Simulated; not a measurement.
# TiAs (zincblende): from the first guess to the electronic structure, part 2 of 2

Aim: bring TiAs (zincblende) to zero pressure, then compute its bands, density of states and charges. The start comes from a prototype table, not from a measured structure.

DFT PBE, scalar-relativistic, plane waves, PAW. The steps go on from the part before.

### 8 A single point with the electronic structure

File input.yaml:

```yaml
crystal:
  lattice:
    - [0.0, 2.8807752709, 2.8807752709]
    - [2.8807752709, 0.0, 2.8807752709]
    - [2.8807752709, 2.8807752709, 0.0]
  atoms:
    - { symbol: Ti, position: [0.0, 0.0, 0.0] }
    - { symbol: As, position: [0.25, 0.25, 0.25] }
basis:
  ecutwfc: 420
  ecutrho_ratio: 4
kpoints:
  mp_grid: { grid: [12, 12, 12] }
  band_path:
    path:
      - [[0.0, 0.0, 0.0], [-0.5, -0.5, 0.0], [-0.375, -0.375, 0.25]]
      - [[-0.375, 0.0, 0.375], [0.0, 0.0, 0.0], [0.0, 0.0, 0.5], [-0.5, -0.25, 0.25], [-0.5, -0.5, 0.0]]
    npoints: 14
hamiltonian:
  xc: pbe
scf:
  occupations: { method: gaussian, width: 0.05 }
  n_extra_bands: 11
output:
  forces: true
  stress: true
  eigenvalues: true
  populations: true
  dos: { projected: true, de: 0.02, nscf_kmesh: { grid: [18, 18, 18] } }
  bader: true
  write_density: true
  write_potential: true
  elf: true
  volumetric_format: npy
```

Command:

```
dft run input.yaml --threads 2 --pin off --max-ram 2662MiB --backend cpu --events-out ev --progress --plain --runs-dir out
```

The log of the run:

```text
Warning: RAYON_NUM_THREADS=2 ignored (pool sized by the plan → 2); use --threads N
scf.n_extra_bands = 11 over 14 filled bands (N_el = 27.0): the run solves 25 bands
Engine: dft, aarch64-unknown-linux-gnu
Pseudopotentials: kind: paw
Pseudopotential: Ti, paw, valence charge 12, recommended cutoff 420 eV (normal), Ti.paw
Pseudopotential: As, paw, valence charge 15, recommended cutoff 420 eV (normal), As.paw
Functional definition: PBE
  parameter kappa = 0.804
  parameter beta = 0.06672455060314922
  exchange = pbe_x(kappa = kappa, mu = beta*pi^2/3)
  correlation = pbe_c(beta = beta)
Crystal: 2 atoms, lattice volume = 47.814 Å³
Basis set: ecut = 420 eV, 941 PW (Γ), exchange–correlation on 60×60×60 points (8 copies of the dense FFT grid, shifted against one another)
Bands: 25, of which v1, the nominal top of the filled ones, is band 14 counted from 1 (13 counted from 0)
Symmetry: 24 space group operations
Space group: F-43m (ITA 216), of the structure as read, at distance tolerance 3.6e-5 Å
k-points: 72 of 1728 (time reversal used)
Non-local potential: Ti, projectors of the file, l = 0: 3, l = 1: 2, l = 2: 3, l = 3: 1
Non-local potential: As, projectors of the file, l = 0: 2, l = 1: 2, l = 2: 3, l = 3: 1
PAW form: soft (Blöchl's): semilocal exchange-correlation on the pseudo side does not see the compensation charge
PAW one-centre angular grid: Ti, 590 points (default); XC on 64 Gauss nodes
PAW one-centre angular grid: As, 590 points (default); XC on 64 Gauss nodes
Initial density: superposition of atomic densities (neutral atoms: chi_scale 0, normalization atom), corrected by the library's trained network
Initial wavefunctions: pseudopotential atomic-orbital guess
Functional: x = pbe(κ = 0.804, μ = 0.2195149727645171), c = pbe(β = 0.06672455060314922)
SCF iter   1: F=—  HF=-7356.380803 eV  |F-HF|=—  |Δ(HF+E_count)|=         —  Δρ=3.94e-3  dr2=8.06e-3  ethr=1.77e-3  ⟨swp⟩=5.6  Hψ=8710  notcnv=0  defer=17
preconditioner: auto → Kerker (q_TF=auto, 2.480 Å⁻¹)  [metal: Δε(μ)=0.024 eV  Ē_g=10.886 eV  σ=0.050 eV  W_gap=0.26  n_scr=14 (ndim 8)  ℏωp=16.1 eV  f_vac=0.010  D(μ)=2.08/eV (n_scr^D=14)]
SCF iter   2: F=—  HF=-7356.380343 eV  |F-HF|=—  |Δ(HF+E_count)|=   4.60e-4  Δρ=2.44e-3  dr2=3.43e-3  ethr=2.99e-5  ⟨swp⟩=1.1  Hψ=2381  notcnv=0  defer=87
SCF iter   3: F=—  HF=-7356.380316 eV  |F-HF|=—  |Δ(HF+E_count)|=   2.69e-5  Δρ=4.68e-4  dr2=1.61e-4  ethr=1.27e-5  ⟨swp⟩=2.6  Hψ=2322  notcnv=0  defer=87
SCF iter   4: F=—  HF=-7356.380185 eV  |F-HF|=—  |Δ(HF+E_count)|=   1.31e-4  Δρ=3.04e-4  dr2=6.15e-5  ethr=5.97e-7  ⟨swp⟩=2.0  Hψ=2179  notcnv=0  defer=87
SCF iter   5: F=—  HF=-7356.380213 eV  |F-HF|=—  |Δ(HF+E_count)|=   2.80e-5  Δρ=1.10e-4  dr2=8.10e-6  ethr=2.28e-7  ⟨swp⟩=2.0  Hψ=2311  notcnv=0  defer=87
SCF iter   6: F=—  HF=-7356.380208 eV  |F-HF|=—  |Δ(HF+E_count)|=   5.04e-6  Δρ=2.95e-5  dr2=4.84e-7  ethr=3.00e-8  ⟨swp⟩=2.0  Hψ=2313  notcnv=0  defer=87
SCF iter   7: F=-7356.380208 eV  HF=-7356.380208 eV  |F-HF|=3.65e-8  |Δ(HF+E_count)|=   3.83e-7  Δρ=8.08e-6  dr2=2.82e-8  ethr=3.70e-10  ⟨swp⟩=11.0  Hψ=12168  notcnv=0
SCF 1 converged in 7 iterations: F = -7356.380208 eV  dr2 = 2.82e-8
NSCF: frozen V_eff on 86 k-points
NSCF: frozen V_eff on 195 k-points
SCF converged after 7 iterations
Free energy (F): -7356.380208 eV
Harris-Foulkes:  -7356.380208 eV  (|F-HF|=3.65e-8)
Internal energy: -7356.377554 eV  (E = F + TS)
E sigma→0 (E₀):  -7356.378881 eV
Entropy (-TS):   -0.002655 eV (-1.327 meV/atom)
Fermi energy:    8.826173 eV
--- Per-component energies (eV) ---
  E_band       = -468.296410
  E_kinetic    = 374.594389
  E_local      = -3028.541963  (includes V_loc(G=0)·N_el)
  E_nonlocal   = -661.877894
  E_hartree    = 1493.348500
  E_xc         = -176.168160
  E_vxc        = -200.475062  (∫ρ·V_xc dr)
  E_paw        = -2882.820915  (= ΣΔE_a)
  E_vpaw       = 61.297165  (= ΣTr[D̂ρ^β])
  E_aug_tail   = 0.000134  (compensation charges beyond the density's cutoff)
  E_ewald      = -2474.911644
  E_smearing   = -0.002655  (= −TS)
  E_closure    = -0.000000  (closes the sum)
  Σ components = -7356.380208   (vs F -7356.380208, Δ=0.00e0)
--- Forces (eV/Å), atoms counted from 1 ---
  atom   1  Ti     0.00000000     0.00000000    -0.00000000
  atom   2  As    -0.00000000     0.00000000    -0.00000000
  max |Σ_I F_I| component: 2.89e-16 eV/Å
--- Stress (GPa, compression-positive) ---
        0.018779      -0.000000      -0.000000
        0.000000       0.018779      -0.000000
       -0.000000      -0.000000       0.018779
  P = ⅓ Tr σ = 0.0188 GPa (0.188 kbar)
--- Band table (eV; the first three rows and the last of 72) ---
  k-point 0: bands = ["-48.7913", "-26.1955", "-26.1955", "-26.1955", "-26.1476", "-26.1476", "-25.0131", "-25.0131", "-25.0131", "-2.6652", "6.3017", "6.3017", "6.3017", "9.2134", "9.2134", "11.6658", "13.3364", "13.3364", "13.3364", "16.1928", "16.1928", "16.1928", "20.7421", "21.1586", "21.1586"]
  k-point 1: bands = ["-48.7912", "-26.1950", "-26.1950", "-26.1934", "-26.1477", "-26.1477", "-25.0172", "-25.0139", "-25.0139", "-2.6119", "6.1633", "6.3251", "6.3251", "9.1945", "9.1945", "11.7664", "13.1173", "13.2276", "13.2276", "16.1728", "16.3372", "16.3372", "20.4360", "20.4377", "20.4377"]
  k-point 2: bands = ["-48.7909", "-26.1935", "-26.1935", "-26.1875", "-26.1477", "-26.1477", "-25.0284", "-25.0161", "-25.0161", "-2.4613", "5.8218", "6.3861", "6.3861", "9.1600", "9.1600", "11.6100", "12.9406", "12.9406", "13.0153", "16.1170", "16.6569", "16.6569", "19.9396", "19.9396", "20.2436"]
  k-point 71: bands = ["-48.7893", "-26.1801", "-26.1793", "-26.1598", "-26.1489", "-26.1481", "-25.0717", "-25.0420", "-25.0407", "-1.4434", "5.4194", "5.7899", "6.8438", "8.2357", "9.1261", "9.6878", "10.1468", "10.9389", "15.6521", "16.9309", "17.3107", "17.8820", "22.5053", "22.7803", "23.4531"]
--- Löwdin populations: 2 sites ---
  site symbol       q [e]
     0     Ti     11.2864
     1     As     15.6068
  spilling = 0.003956 (of n_electrons = 27.000000)
--- Bader charges: 2 sites ---
  site symbol  charge [e]  shift [e]
     0     Ti      1.3633     0.0006
     1     As     -1.3634     0.0006
  estimated error of the sums over rays = 5.2e-4 e
```

Wall time 25 s (2 threads of Arm Neoverse V2, shared host); peak memory 0.4 GiB.

Result: volume 23.907 Å³/atom, pressure 0.02 GPa, no gap.

From the band file, the three levels under and over the Fermi level at the path's corners (eV, zero at the Fermi level):

```
point             filled           empty
    Γ  -2.52 -2.52 -2.52  0.39 0.39 2.84
    X  -1.85 -1.85 -0.58  0.84 0.87 1.20
    U  -2.73 -1.95 -0.46  0.52 0.76 1.58
    K  -2.73 -1.95 -0.46  0.52 0.76 1.58
    L  -4.13 -2.26 -2.26  0.58 0.58 0.69
    W  -3.04 -1.98 -0.59  0.30 0.86 1.32
```

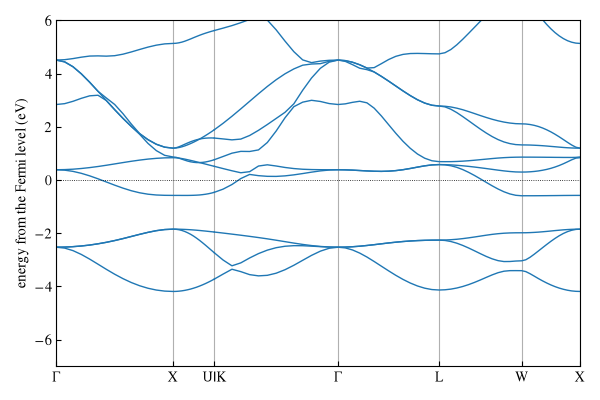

Bands along the path. Levels are joined in order of energy over 14 intervals a leg, so crossings can look like kinks. Deeper bands lie below the window.

The density of states, summed over windows 1 eV wide (Fermi level at zero):

```
from  to  total  Ti 3d  As 4p
  -7  -6   0.00   0.00   0.00
  -6  -5   0.00   0.00   0.00
  -5  -4   0.05   0.01   0.04
  -4  -3   1.91   0.36   1.26
  -3  -2   3.29   1.22   1.94
  -2  -1   0.74   0.18   0.55
  -1   0   0.88   0.77   0.03
   0   1   4.11   3.83   0.11
   1   2   1.86   1.38   0.29
   2   3   2.23   1.34   0.67
   3   4   0.80   0.39   0.30
   4   5   0.36   0.08   0.11
   5   6   1.28   0.08   0.08
```

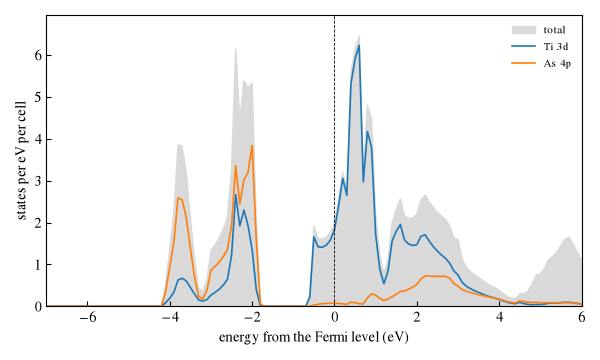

Total and projected density of states, in bins of 0.1 eV; the range shown is -7 to 6 eV.

The projection uses the shells of the potentials' files: it has no valence p orbitals on Ti, so such weight is missing from the shares.

Axes a, b and c in the maps are those of this run's conventional cell (a, b, c = 5.762, 5.762, 5.762 Å).

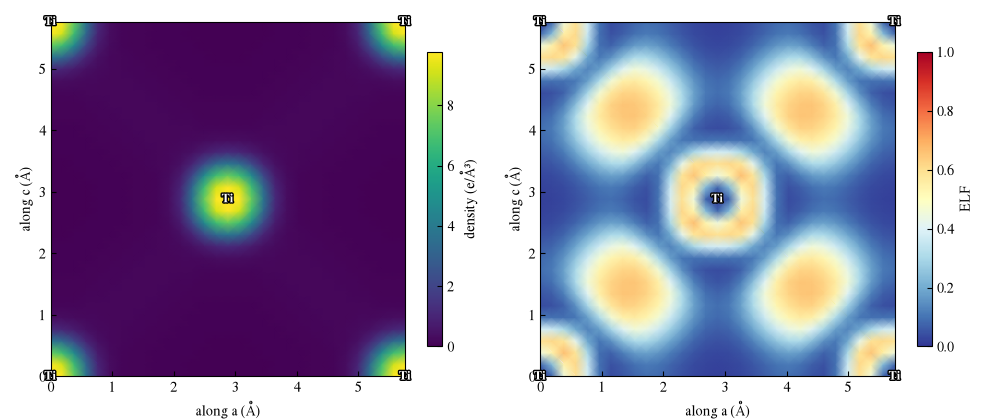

Density (left) and ELF (right) in a lattice plane of the grid's cell (edges 5.76 and 5.76 Å, at 0.000 of the third edge), which holds Ti. Only atoms in the plane are labelled. Both are smooth fields of the valence electrons: close to the nuclei they are not physical.

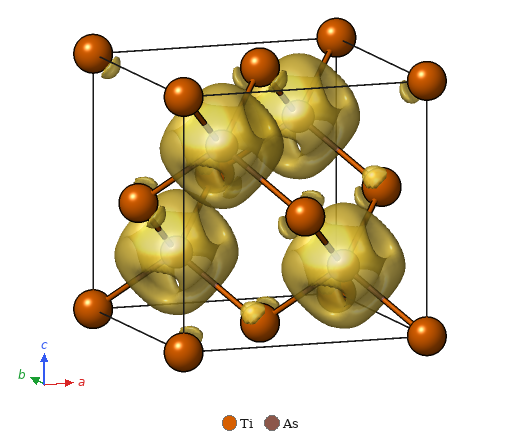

Surface of ELF = 0.67, drawn in one cell.

Outside the cores ELF peaks at 0.73 on the As–Ti line, 1.1 Å from As.

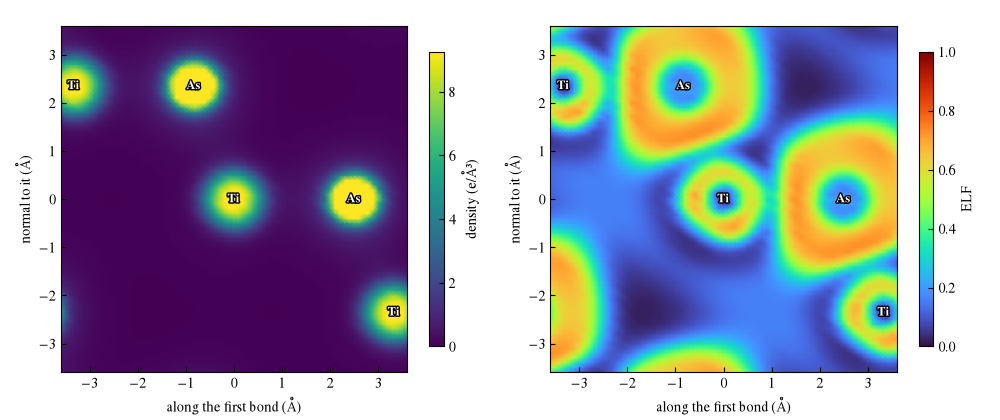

Density and ELF in the plane through atom 1 (Ti) and two of its nearest As neighbours; the density scale stops at 9.25 e/Å³.

### 9 Results

This closing draws on all 2 parts. Changes of volume or cell count from the first structure of part 1.

```
                     quantity                                                                      value
                  space group                                                            F-43m (No. 216)
            conventional cell  a = 5.762 Å, b = 5.762 Å, c = 5.762 Å, α = 90.00°, β = 90.00°, γ = 90.00°
                       volume                                                             23.907 Å³/atom
                     pressure                                                                   0.02 GPa
                          gap                                                               none (metal)
    states at the Fermi level      about 2.8 (mean within 0.5 eV; 2 at the level itself) per eV per cell
                Bader charges                                                       Ti +1.36; As -1.36 e
highest ELF outside the cores                                                  0.73, about 1.1 Å from As
```

In words: Over the 5 runs shown the cell moved from 17.15 to 23.91 Å³/atom, a change of +39.4 %, where the pressure is zero within 0.02 GPa. It comes out metallic; the largest share of the states at the Fermi level is Ti 3d (96 % of the projected weight). The Bader partition leaves Ti most positive, at +1.36 e.
